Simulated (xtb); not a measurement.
Run report: C₃H₉O₄W, geometry relaxation (part 1 of 3)

- system: C₃H₉O₄W (WO(OMe)3), multiplicity 2
- method: GFN-FF (xtb 6.7.1)

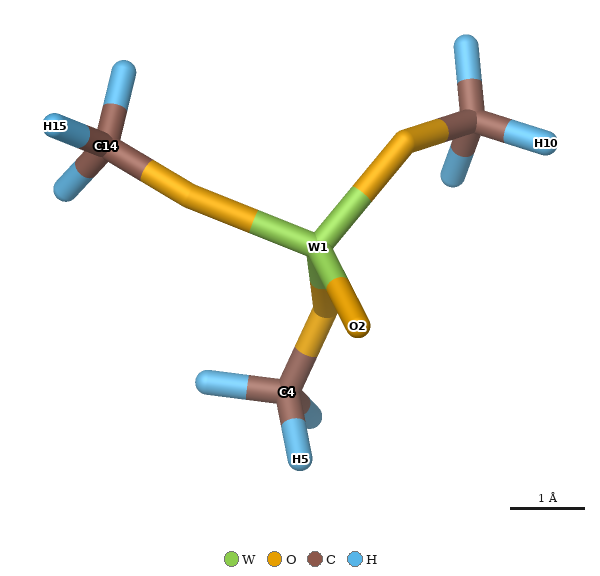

Figure 1. The input geometry (stick view, seen at a tilt; atoms are numbered from 1 in the order of the input). Sticks mark near contacts. Bond lengths as drawn: C–H 1.08 to 1.15 Å, C–O 1.34 to 1.48 Å and O–W 1.62 to 1.91 Å.

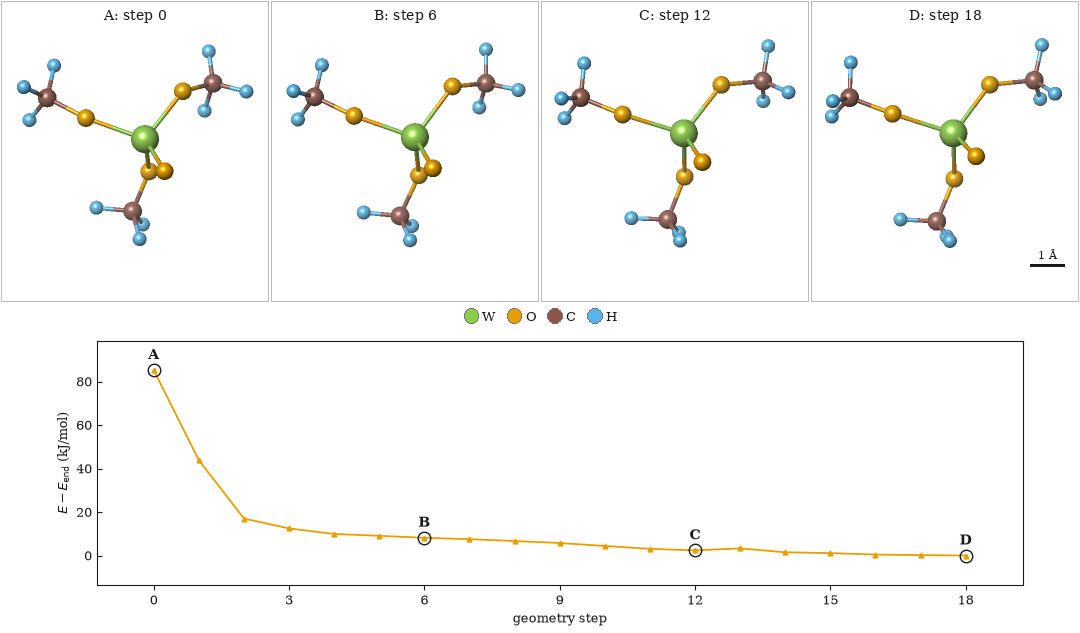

Figure 2. Frames of the relaxation (ball-and-stick view, seen at a tilt) above the curves, on which the letters mark them (steps are counted from 0).

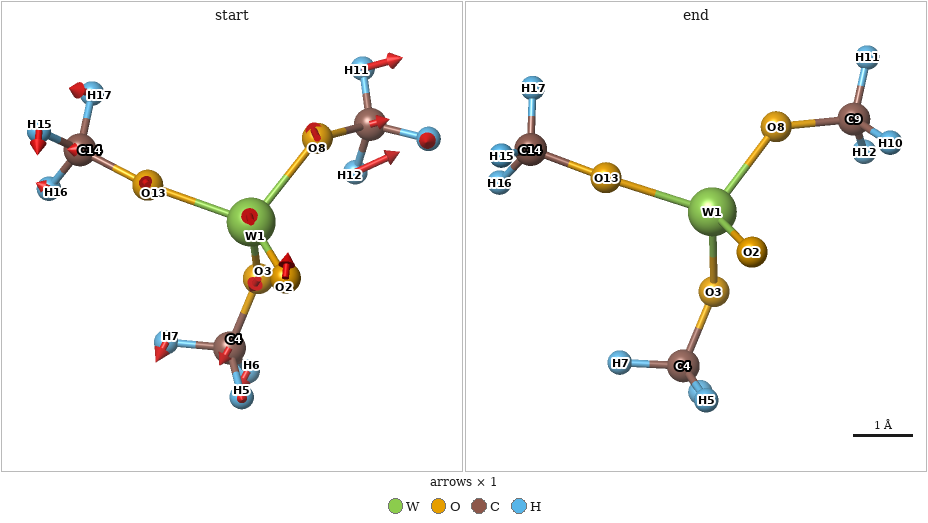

Figure 3. Before (left) and after (right) the relaxation, at one scale (ball-and-stick view, seen at a tilt). The red arrows give the displacements, at true length. The largest move after the best rigid fit is that of H12, 0.85 Å. By element the largest moves are H 0.85 Å, O 0.75 Å, W 0.59 Å, C 0.35 Å. Among the contacts that change: W1–O2 1.615 → 1.793 Å, O8–C9 1.477 → 1.383 Å, C14–H15 1.146 → 1.093 Å, C14–H17 1.136 → 1.090 Å. Among the angles that change: O2–W1–O13 126.2° → 113.3°, O3–W1–O8 97.5° → 106.8°, H10–C9–H11 118.1° → 109.8°. After 18 geometry steps the energy has fallen by 85.2 kJ/mol. (Atoms are counted from 1 in the order of the input.)

The input that produced these results follows, with the program's output.

### Input file (struc.xyz)
```
17

W     -0.09967000     0.12229000     1.22460000
O      0.58566000     0.05159000     2.68529000
O      1.29394000    -0.11642000    -0.05563000
C      2.18024000    -1.10446000    -0.22643000
H      2.74808000    -1.40161000     0.68139000
H      2.98476000    -0.94871000    -1.02174000
H      1.61922000    -1.98714000    -0.53108000
O     -0.63000000     1.85712000     0.69113000
C     -0.04996000     2.85438000    -0.23087000
H      0.47212000     3.55770000     0.44579000
H     -0.74971000     3.26078000    -0.94404000
H      0.76712000     2.29100000    -0.81478000
O     -1.37916000    -1.07998000     0.53610000
C     -2.24949000    -1.73968000    -0.32523000
H     -3.11016000    -2.25624000     0.22816000
H     -1.70777000    -2.47142000    -0.94893000
H     -2.77943000    -1.03349000    -1.03954000
```

Command:
```bash
xtb struc.xyz --gfnff --uhf 1 --opt sloppy | tee xtb.out
```

### Log
```
* xtb version 6.7.1
   ID    Z sym.   atoms
    1   74 W      1
    2    8 O      2, 3, 8, 13
    3    6 C      4, 9, 14
    4    1 H      5-7, 10-12, 15-17

           -------------------------------------------------
          |                Calculation Setup                |
           -------------------------------------------------

          program call               : xtb struc.xyz --gfnff --uhf 1 --opt sloppy
          coordinate file            : struc.xyz
          omp threads                :                     1

molecular fragmentation (1/2 indicates fragments):
11111121111122222
# atoms in fragment 1/2:    11     6
 fragment masses (1/2) :      260.90       32.04
CMA distance (Bohr)    :   5.130
constraining FC (au)   :  0.0500

          ==================== Thresholds ====================
          CN  :   150.00000
          rep :   500.00000
          disp:  2500.00000
          HB1 :   250.00000
          HB2 :   450.00000

          Pauling EN used:
          Z : 1  EN :  2.20
          Z : 6  EN :  2.55
          Z : 8  EN :  3.44
          Z :74  EN :  1.70
          electric field strengths (au): 0.000

           -------------------------------------------------
          |           Force Field Initialization            |
           -------------------------------------------------

          distances ...
          ----------------------------------------
          generating topology and atomic info file ...
          pair mat ...
          computing topology distances matrix with Floyd-Warshall algo ...
          making topology EEQ charges ...
          #fragments for EEQ constrain: 1
          ----------------------------------------
          generating topology and atomic info file ...
          pair mat ...
          computing topology distances matrix with Floyd-Warshall algo ...
          making topology EEQ charges ...
          #fragments for EEQ constrain: 1
          rings ...
          # BATM   96
          # H in HB   9

  atom   neighbors  erfCN metchar sp-hybrid imet pi  qest     coordinates
    1  W       4    3.57   0.10         3    2    0   0.501   -0.188349    0.231095    2.314159
    2  O       1    0.98   0.00         2    0    0  -0.359    1.106737    0.097491    5.074463
    3  O       2    1.92   0.00         3    0    0  -0.320    2.445192   -0.220002   -0.105125
    4  C       4    3.53   0.00         3    0    0   0.035    4.120056   -2.087127   -0.427891
    5  H       1    0.97   0.01         0    0    0   0.079    5.193119   -2.648659    1.287640
    6  H       1    0.96   0.01         0    0    0   0.079    5.640379   -1.792802   -1.930809
    7  H       1    0.97   0.00         0    0    0   0.079    3.059882   -3.755150   -1.003596
    8  O       2    1.90   0.00         3    0    0  -0.320   -1.190527    3.509448    1.306046
    9  C       4    3.49   0.00         3    0    0   0.035   -0.094411    5.393996   -0.436281
   10  H       1    0.97   0.01         0    0    0   0.079    0.892177    6.723079    0.842421
   11  H       1    0.97   0.00         0    0    0   0.079   -1.416747    6.161981   -1.783977
   12  H       1    0.96   0.01         0    0    0   0.079    1.449647    4.329363   -1.539711
   13  O       2    1.92   0.00         3    0    0  -0.320   -2.606235   -2.040866    1.013082
   14  C       4    3.48   0.00         3    0    0   0.035   -4.250920   -3.287519   -0.614596
   15  H       1    0.96   0.01         0    0    0   0.079   -5.877351   -4.263676    0.431160
   16  H       1    0.97   0.01         0    0    0   0.079   -3.227218   -4.670307   -1.793218
   17  H       1    0.96   0.01         0    0    0   0.079   -5.252361   -1.953013   -1.964446

          #atoms :   17
          #bonds :   16
          #angl  :   27
          #tors  :   18
          #nmol  :   1
          #optfrag :   1
           -------------------------------------------------
          |                   G F N - F F                   |
          |          A general generic force-field          |
          |                  Version 1.0.3                  |
           -------------------------------------------------
          Number of HB bonds (bound hydrogen)     324
          Number of HB bonds (unbound hydrogen)   0
          Number of XB bonds                      0

 E+G (total)                   0 d,  0 h,  0 min,  0.000 sec
 distance/D3 list               ...        0 min,  0.000 sec (  0.779%)
 non bonded repulsion           ...        0 min,  0.000 sec ( 14.027%)
 dCN                            ...        0 min,  0.000 sec (  5.457%)
 EEQ energy and q               ...        0 min,  0.000 sec ( 10.145%)
 D3                             ...        0 min,  0.000 sec ( 14.981%)
 EEQ gradient                   ...        0 min,  0.000 sec (  3.199%)
 bonds                          ...        0 min,  0.000 sec ( 10.484%)
 bend and torsion               ...        0 min,  0.000 sec ( 14.927%)
 bonded ATM                     ...        0 min,  0.000 sec (  7.038%)
 HB/XB (incl list setup)        ...        0 min,  0.000 sec ( 16.264%)

         :::::::::::::::::::::::::::::::::::::::::::::::::::::
         ::                     SUMMARY                     ::
         :::::::::::::::::::::::::::::::::::::::::::::::::::::
         :: total energy              -2.352490519560 Eh    ::
         :: gradient norm              0.147717494108 Eh/a0 ::
         ::.................................................::
         :: bond energy               -2.146862382613 Eh    ::
         :: angle energy               0.010014026103 Eh    ::
         :: torsion energy             0.002703844710 Eh    ::
         :: repulsion energy           0.093249035605 Eh    ::
         :: electrostat energy        -0.305687834696 Eh    ::
         :: dispersion energy         -0.008345252615 Eh    ::
         :: HB energy                  0.000000000000 Eh    ::
         :: XB energy                  0.000000000000 Eh    ::
         :: bonded atm energy          0.002438043946 Eh    ::
         :: external energy            0.000000000000 Eh    ::
         :: add. restraining           0.000000000000 Eh    ::
         :: total charge               0.000000000000 e     ::
         :::::::::::::::::::::::::::::::::::::::::::::::::::::

      -----------------------------------------------------------
     |                   =====================                   |
     |                        A N C O P T                        |
     |                   =====================                   |
     |               Approximate Normal Coordinate               |
     |                Rational Function Optimizer                |
      -----------------------------------------------------------
      -----------------------------------------------------------
     |                   =====================                   |
     |                        A N C O P T                        |
     |                   =====================                   |
     |               Approximate Normal Coordinate               |
     |                Rational Function Optimizer                |
      -----------------------------------------------------------

          ...................................................
          :                      SETUP                      :
          :.................................................:
          :   optimization level            sloppy          :
          :   max. optcycles                   200          :
          :   ANC micro-cycles                  20          :
          :   degrees of freedom                45          :
          :.................................................:
          :   RF solver                   davidson          :
          :   write xtbopt.log                true          :
          :   linear?                        false          :
          :   energy convergence         0.1000000E-03 Eh   :
          :   grad. convergence          0.6000000E-02 Eh/α :
          :   maxmium RF displ.          1.0000000          :
          :   Hlow (freq-cutoff)         0.1000000E-01      :
          :   Hmax (freq-cutoff)         5.0000000          :
          :   S6 in model hess.         20.0000000          :
          ...................................................

generating ANC from exact Hessian ...
Using GFN-FF Lindh-Hessian
 Shifting diagonal of input Hessian by    9.8781680630905516E-003
 Lowest  eigenvalues of input Hessian
    0.000000    0.000000    0.000000    0.000000    0.000000    0.000000
    0.010000    0.010172    0.010638    0.011368    0.011894    0.012525
    0.020524    0.027816    0.029681    0.042189    0.051089    0.073515
 Highest eigenvalues
    1.377279    1.383663    1.547355    1.798249    1.986020    2.088831

........................................................................
.............................. CYCLE    1 ..............................
........................................................................
     iter. time                 ...        0 min,  0.000 sec
 * total energy  :    -2.3524905 Eh     change        0.0000000E+00 Eh
   gradient norm :     0.1477175 Eh/α   predicted     0.0000000E+00 (   0.00%)
   displ. norm   :     0.1780612 α      lambda       -0.2001410E-01
   maximum displ.:     0.1072855 α      in ANC's #33, #25, #42, ...

........................................................................
.............................. CYCLE    2 ..............................
........................................................................
     iter. time                 ...        0 min,  0.000 sec
 * total energy  :    -2.3682652 Eh     change       -0.1577472E-01 Eh
   gradient norm :     0.0897557 Eh/α   predicted    -0.1032433E-01 ( -34.55%)
   displ. norm   :     0.2696138 α      lambda       -0.1763684E-01
   maximum displ.:     0.1447119 α      in ANC's #33, #42, #25, ...

........................................................................
.............................. CYCLE    3 ..............................
........................................................................
     iter. time                 ...        0 min,  0.000 sec
 * total energy  :    -2.3784782 Eh     change       -0.1021293E-01 Eh
   gradient norm :     0.0355451 Eh/α   predicted    -0.9459434E-02 (  -7.38%)
   displ. norm   :     0.1602559 α      lambda       -0.2341193E-02
   maximum displ.:     0.0894188 α      in ANC's #6, #8, #9, ...
```

Timing: the xtb run behind this (17 atoms in its input) needed 0.07 s on one thread of Intel Xeon at 2.5 GHz (Skylake/Cascade Lake). The host was shared with other jobs, which can slow a run.
